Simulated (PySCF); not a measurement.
# Geometry relaxation, with input and output: Si₂NH₆O (charge −1)

Si₂NH₆O, charge −1, SMILES [O-][SiH2]N[SiH3], computed with PBE0-D3(BJ)/def2-SVPD geometry optimisation, gas phase (PySCF 2.14.0).

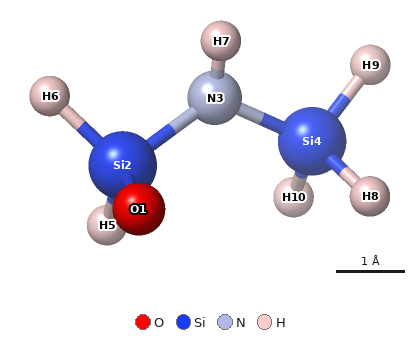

**Figure 1.** The starting structure (ball-and-stick view, seen at a tilt; atoms are numbered from 1 in the order of the input). Bond lengths as drawn: H–N 1.01 Å, H–Si 1.47 to 1.50 Å, N–Si 1.68 to 1.81 Å and O–Si 1.53 Å.

**Input**
```
{"job": {"xc": "PBE0", "basis": "def2-SVPD", "d3": "d3bj", "grid": 2, "kind": "geom"}, "charge": -1, "multiplicity": 1}
O      1.925635     0.688193     1.463716
Si     1.590870     0.183891     0.056109
N      0.006805    -0.675421    -0.102027
Si    -1.484170     0.102602    -0.035590
H      1.455260     1.180020    -1.040197
H      2.471510    -0.884350    -0.515428
H      0.047088    -1.567239     0.366534
H     -1.882750     0.861223     1.172556
H     -2.541129    -0.930633    -0.202814
H     -1.589119     1.041715    -1.162858
```

The first line tells a small driver script what to run in PySCF; the rest is the geometry in Å.

Run as:
```bash
OMP_NUM_THREADS=1 python <driver script> task.json out
```

**The program's output**
```
step   0  E = -712.01397584  max force = 0.043215
step   1  E = -712.01901724  max force = 0.008824
step   2  E = -712.01925033  max force = 0.003074
step   3  E = -712.01932411  max force = 0.001285
step   4  E = -712.01938087  max force = 0.002080
step   5  E = -712.01945967  max force = 0.003005
step   6  E = -712.01951504  max force = 0.001988
step   7  E = -712.01956828  max force = 0.000736
step   8  E = -712.01959238  max force = 0.000970
step   9  E = -712.01961501  max force = 0.001051
step  10  E = -712.01963465  max force = 0.000805
step  11  E = -712.01965262  max force = 0.000533
step  12  E = -712.01967820  max force = 0.000849
step  13  E = -712.01969019  max force = 0.000383
optimisation converged
```

**Trajectory as extended XYZ (Å, eV, eV/Å), 14 frames, from step=0 to step=13**
```
10
Properties=species:S:1:pos:R:3:forces:R:3 step=0 energy=-19374.88715
O     1.9256    0.6882    1.4637    0.6896   0.9412   2.2222
Si    1.5909    0.1839    0.0561   -0.6487  -1.0510  -1.5001
N     0.0068   -0.6754   -0.1020    0.8242  -0.1405  -0.1045
Si   -1.4842    0.1026   -0.0356   -0.5847  -0.0828  -0.1267
H     1.4553    1.1800   -1.0402   -0.0710   0.4721  -0.4397
H     2.4715   -0.8843   -0.5154    0.4092  -0.2963  -0.1905
H     0.0471   -1.5672    0.3665   -0.0360  -0.3134   0.1463
H    -1.8827    0.8612    1.1726   -0.0624   0.2420   0.4146
H    -2.5411   -0.9306   -0.2028   -0.4104  -0.1835  -0.0434
H    -1.5891    1.0417   -1.1629   -0.1097   0.4123  -0.3784
10
Properties=species:S:1:pos:R:3:forces:R:3 step=1 energy=-19375.02433
O     2.0229    0.7255    1.5331    0.1289   0.1080   0.3457
Si    1.6436    0.1949    0.1030   -0.1520  -0.0505  -0.4537
N     0.0350   -0.6343   -0.0843    0.1682  -0.1709   0.0222
Si   -1.5032    0.1216   -0.0925   -0.1727   0.1747   0.0532
H     1.4997    1.2424   -1.0044    0.0112  -0.0539   0.0581
H     2.5714   -0.8704   -0.4862   -0.0670   0.0392   0.0253
H     0.0401   -1.5467    0.3652   -0.0312   0.0189  -0.0224
H    -1.8947    0.8717    1.1591   -0.0213  -0.0262  -0.0614
H    -2.6100   -0.8883   -0.2952    0.0899  -0.0016  -0.0009
H    -1.6241    1.1157   -1.2130    0.0460  -0.0376   0.0339
10
Properties=species:S:1:pos:R:3:forces:R:3 step=2 energy=-19375.03068
O     2.0476    0.7199    1.5336    0.0460   0.0429   0.1075
Si    1.6412    0.1974    0.1017   -0.0614  -0.0468  -0.1581
N     0.0349   -0.6345   -0.0727    0.0692  -0.0511   0.0557
Si   -1.5034    0.1272   -0.0871   -0.0572   0.0475  -0.0254
H     1.4901    1.2442   -0.9989   -0.0090  -0.0010   0.0248
H     2.5504   -0.8703   -0.4999    0.0043   0.0060  -0.0027
H     0.0369   -1.5483    0.3726   -0.0167   0.0111  -0.0074
H    -1.9210    0.8767    1.1523   -0.0058  -0.0047  -0.0043
H    -2.5914   -0.8942   -0.3051    0.0097  -0.0120   0.0002
H    -1.6046    1.1140   -1.2118    0.0209   0.0080   0.0097
10
Properties=species:S:1:pos:R:3:forces:R:3 step=3 energy=-19375.03268
O     2.0703    0.7164    1.5294   -0.0042  -0.0191  -0.0346
Si    1.6400    0.1943    0.1001   -0.0030   0.0019   0.0112
N     0.0339   -0.6379   -0.0576    0.0031   0.0027   0.0661
Si   -1.5034    0.1304   -0.0846    0.0231  -0.0145  -0.0614
H     1.4688    1.2446   -0.9910   -0.0090   0.0200  -0.0035
H     2.5437   -0.8675   -0.5175    0.0123  -0.0030  -0.0068
H     0.0314   -1.5522    0.3855   -0.0095   0.0007   0.0069
H    -1.9385    0.8802    1.1473   -0.0001  -0.0027   0.0175
H    -2.5847   -0.8942   -0.3171   -0.0131  -0.0004  -0.0003
H    -1.5808    1.1179   -1.2096    0.0004   0.0143   0.0048
10
Properties=species:S:1:pos:R:3:forces:R:3 step=4 energy=-19375.03423
O     2.0989    0.7090    1.5208   -0.0367  -0.0501  -0.1069
Si    1.6391    0.1908    0.0970    0.0456   0.0293   0.1006
N     0.0325   -0.6417   -0.0362   -0.0491   0.0321   0.0559
Si   -1.5025    0.1326   -0.0839    0.0666  -0.0449  -0.0609
H     1.4428    1.2472   -0.9833   -0.0085   0.0177  -0.0132
H     2.5356   -0.8647   -0.5410    0.0120  -0.0032  -0.0121
H     0.0248   -1.5555    0.4073    0.0024   0.0029   0.0152
H    -1.9542    0.8810    1.1429    0.0008  -0.0030   0.0231
H    -2.5813   -0.8907   -0.3324   -0.0212   0.0089  -0.0039
H    -1.5551    1.1240   -1.2063   -0.0118   0.0102   0.0022
10
Properties=species:S:1:pos:R:3:forces:R:3 step=5 energy=-19375.03637
O     2.1582    0.6898    1.4977   -0.0673  -0.0665  -0.1399
Si    1.6392    0.1835    0.0890    0.0961   0.0520   0.1545
N     0.0298   -0.6457    0.0090   -0.1030   0.0576   0.0208
Si   -1.4999    0.1357   -0.0826    0.0932  -0.0649  -0.0318
H     1.3930    1.2526   -0.9689   -0.0021   0.0055  -0.0209
H     2.5173   -0.8601   -0.5932    0.0053  -0.0003  -0.0174
H     0.0141   -1.5560    0.4583    0.0205   0.0044   0.0270
H    -1.9829    0.8795    1.1362    0.0011  -0.0043   0.0203
H    -2.5769   -0.8819   -0.3623   -0.0225   0.0157  -0.0094
H    -1.5112    1.1347   -1.1983   -0.0212   0.0009  -0.0033
10
Properties=species:S:1:pos:R:3:forces:R:3 step=6 energy=-19375.03788
O     2.1962    0.6753    1.4791   -0.0496  -0.0442  -0.0826
Si    1.6413    0.1803    0.0819    0.0799   0.0373   0.1022
N     0.0284   -0.6442    0.0398   -0.0903   0.0469  -0.0109
Si   -1.4985    0.1353   -0.0814    0.0626  -0.0485  -0.0003
H     1.3661    1.2566   -0.9627    0.0025  -0.0049  -0.0168
H     2.5036   -0.8571   -0.6304   -0.0014   0.0034  -0.0143
H     0.0115   -1.5495    0.4986    0.0249   0.0072   0.0287
H    -2.0010    0.8744    1.1337   -0.0006  -0.0045   0.0089
H    -2.5753   -0.8776   -0.3808   -0.0127   0.0119  -0.0099
H    -1.4918    1.1387   -1.1929   -0.0153  -0.0047  -0.0050
10
Properties=species:S:1:pos:R:3:forces:R:3 step=7 energy=-19375.03933
O     2.2262    0.6622    1.4628    0.0022  -0.0009   0.0171
Si    1.6457    0.1807    0.0745    0.0146  -0.0009  -0.0073
N     0.0280   -0.6374    0.0655   -0.0307   0.0153  -0.0378
Si   -1.4991    0.1316   -0.0802   -0.0006  -0.0124   0.0233
H     1.3524    1.2610   -0.9624    0.0038  -0.0097  -0.0037
H     2.4916   -0.8537   -0.6630   -0.0056   0.0061  -0.0037
H     0.0163   -1.5347    0.5401    0.0168   0.0099   0.0255
H    -2.0188    0.8648    1.1326   -0.0034  -0.0031  -0.0053
H    -2.5743   -0.8791   -0.3952    0.0027   0.0014  -0.0051
H    -1.4872    1.1367   -1.1899    0.0003  -0.0057  -0.0030
10
Properties=species:S:1:pos:R:3:forces:R:3 step=8 energy=-19375.03998
O     2.2451    0.6556    1.4534    0.0232   0.0165   0.0499
Si    1.6493    0.1834    0.0695   -0.0205  -0.0179  -0.0498
N     0.0284   -0.6303    0.0801    0.0086  -0.0019  -0.0394
Si   -1.5015    0.1273   -0.0788   -0.0280   0.0046   0.0184
H     1.3480    1.2650   -0.9638    0.0018  -0.0052   0.0036
H     2.4834   -0.8502   -0.6825   -0.0032   0.0044   0.0026
H     0.0230   -1.5200    0.5690    0.0066   0.0086   0.0226
H    -2.0351    0.8570    1.1305   -0.0033  -0.0019  -0.0077
H    -2.5712   -0.8867   -0.4031    0.0077  -0.0044   0.0000
H    -1.4888    1.1311   -1.1895    0.0072  -0.0029  -0.0003
10
Properties=species:S:1:pos:R:3:forces:R:3 step=9 energy=-19375.04060
O     2.2696    0.6500    1.4416    0.0268   0.0195   0.0469
Si    1.6531    0.1882    0.0633   -0.0368  -0.0204  -0.0540
N     0.0297   -0.6208    0.0980    0.0363  -0.0160  -0.0285
Si   -1.5053    0.1202   -0.0776   -0.0359   0.0140   0.0040
H     1.3412    1.2717   -0.9646   -0.0007   0.0022   0.0071
H     2.4730   -0.8442   -0.7057    0.0014   0.0019   0.0066
H     0.0325   -1.4989    0.6079   -0.0046   0.0066   0.0180
H    -2.0593    0.8460    1.1250   -0.0020  -0.0007  -0.0054
H    -2.5640   -0.9019   -0.4128    0.0073  -0.0070   0.0038
H    -1.4898    1.1218   -1.1902    0.0084  -0.0001   0.0016
10
Properties=species:S:1:pos:R:3:forces:R:3 step=10 energy=-19375.04113
O     2.2977    0.6460    1.4279    0.0146   0.0101   0.0190
Si    1.6562    0.1946    0.0565   -0.0290  -0.0094  -0.0271
N     0.0318   -0.6109    0.1188    0.0414  -0.0231  -0.0111
Si   -1.5093    0.1108   -0.0780   -0.0242   0.0148  -0.0084
H     1.3298    1.2815   -0.9628   -0.0025   0.0070   0.0062
H     2.4618   -0.8349   -0.7308    0.0044   0.0005   0.0060
H     0.0424   -1.4735    0.6547   -0.0114   0.0047   0.0120
H    -2.0883    0.8325    1.1155   -0.0003   0.0002  -0.0015
H    -2.5530   -0.9232   -0.4241    0.0030  -0.0055   0.0040
H    -1.4884    1.1093   -1.1928    0.0041   0.0007   0.0011
10
Properties=species:S:1:pos:R:3:forces:R:3 step=11 energy=-19375.04162
O     2.3310    0.6407    1.4113   -0.0029  -0.0039  -0.0117
Si    1.6585    0.2020    0.0496   -0.0074   0.0060   0.0068
N     0.0348   -0.6006    0.1449    0.0274  -0.0229   0.0065
Si   -1.5127    0.0988   -0.0806   -0.0041   0.0101  -0.0123
H     1.3116    1.2952   -0.9560   -0.0027   0.0076   0.0028
H     2.4486   -0.8214   -0.7606    0.0044   0.0009   0.0015
H     0.0516   -1.4433    0.7118   -0.0119   0.0030   0.0053
H    -2.1209    0.8171    1.1008    0.0017   0.0013   0.0012
H    -2.5383   -0.9493   -0.4378   -0.0020  -0.0017   0.0014
H    -1.4835    1.0930   -1.1986   -0.0025  -0.0004  -0.0017
10
Properties=species:S:1:pos:R:3:forces:R:3 step=12 energy=-19375.04232
O     2.3957    0.6221    1.3778   -0.0283  -0.0201  -0.0436
Si    1.6620    0.2131    0.0373    0.0241   0.0206   0.0354
N     0.0396   -0.5804    0.1958    0.0041  -0.0158   0.0353
Si   -1.5167    0.0779   -0.0857    0.0165   0.0004  -0.0088
H     1.2774    1.3223   -0.9366    0.0004   0.0071  -0.0010
H     2.4184   -0.7967   -0.8203    0.0012   0.0025  -0.0073
H     0.0649   -1.3842    0.8168   -0.0072   0.0002  -0.0037
H    -2.1770    0.7911    1.0714    0.0068   0.0028   0.0032
H    -2.5102   -0.9951   -0.4605   -0.0075   0.0041  -0.0027
H    -1.4733    1.0619   -1.2112   -0.0102  -0.0019  -0.0067
10
Properties=species:S:1:pos:R:3:forces:R:3 step=13 energy=-19375.04264
O     2.3968    0.6157    1.3769   -0.0042  -0.0087  -0.0074
Si    1.6616    0.2121    0.0368    0.0043   0.0084   0.0044
N     0.0397   -0.5822    0.1973    0.0022  -0.0120   0.0197
Si   -1.5155    0.0781   -0.0855    0.0086   0.0035  -0.0068
H     1.2750    1.3256   -0.9320   -0.0017   0.0017   0.0010
H     2.4171   -0.7935   -0.8268   -0.0008   0.0031  -0.0070
H     0.0642   -1.3860    0.8182   -0.0047   0.0020  -0.0027
H    -2.1710    0.7971    1.0708    0.0037   0.0034   0.0007
H    -2.5135   -0.9927   -0.4555   -0.0020   0.0020   0.0008
H    -1.4738    1.0577   -1.2152   -0.0055  -0.0034  -0.0026
```

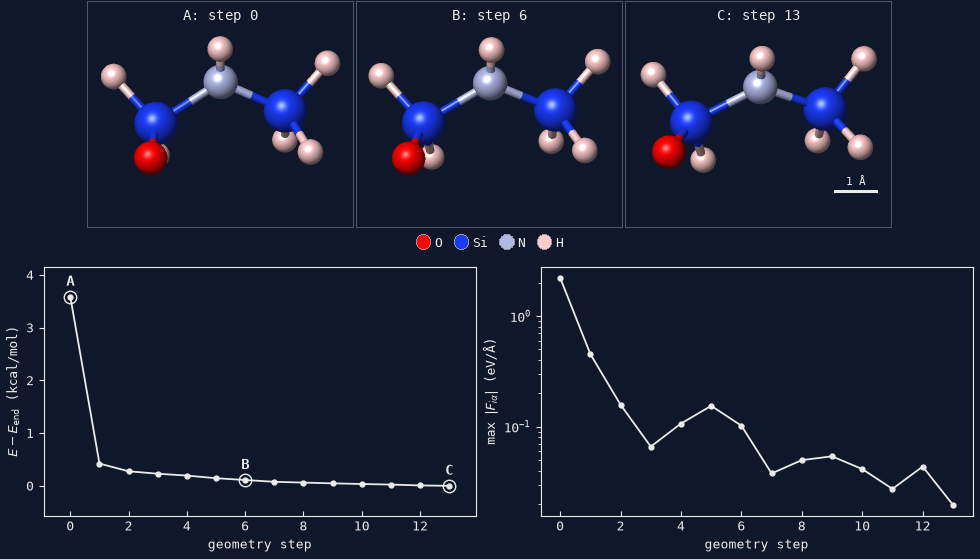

**Figure 2.** Frames of the relaxation (ball-and-stick view, seen at a tilt) above the curves, on which the letters mark them (steps are counted from 0).

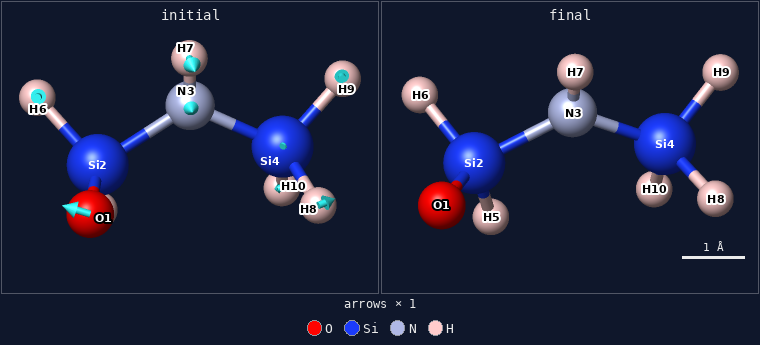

**Figure 3.** Before (left) and after (right) the relaxation, at one scale (ball-and-stick view, seen at a tilt). The teal arrows give the displacements, at true length. The energy falls by 3.59 kcal/mol in 13 geometry steps. Largest force component: 2.2 eV/Å at the start, 0.02 eV/Å at the end. O1 moves most after the best rigid fit: 0.49 Å. Largest moves by element: O 0.49 Å, H 0.46 Å, N 0.30 Å, Si 0.08 Å. Among the contacts that change: O1–Si2 1.532 → 1.581 Å, Si2–H5 1.487 → 1.526 Å, N3–Si4 1.683 → 1.713 Å, Si4–H8 1.481 → 1.511 Å. Among the angles that change: Si2–N3–Si4 123.5° → 129.0°, N3–Si4–H9 107.7° → 111.5°, N3–Si4–H8 120.5° → 116.8°. (Atoms are counted from 1 in the order of the input.)

**Summary**

```tsv
quantity	value
outcome	converged
total energy	−712.019690 hartree
point group	C1
hardware	1 CPU thread, shared host
wall time	2.6 min
peak memory	0.57 GiB
```

Hardware: one thread of Arm Neoverse N1. The machine was shared with other jobs.
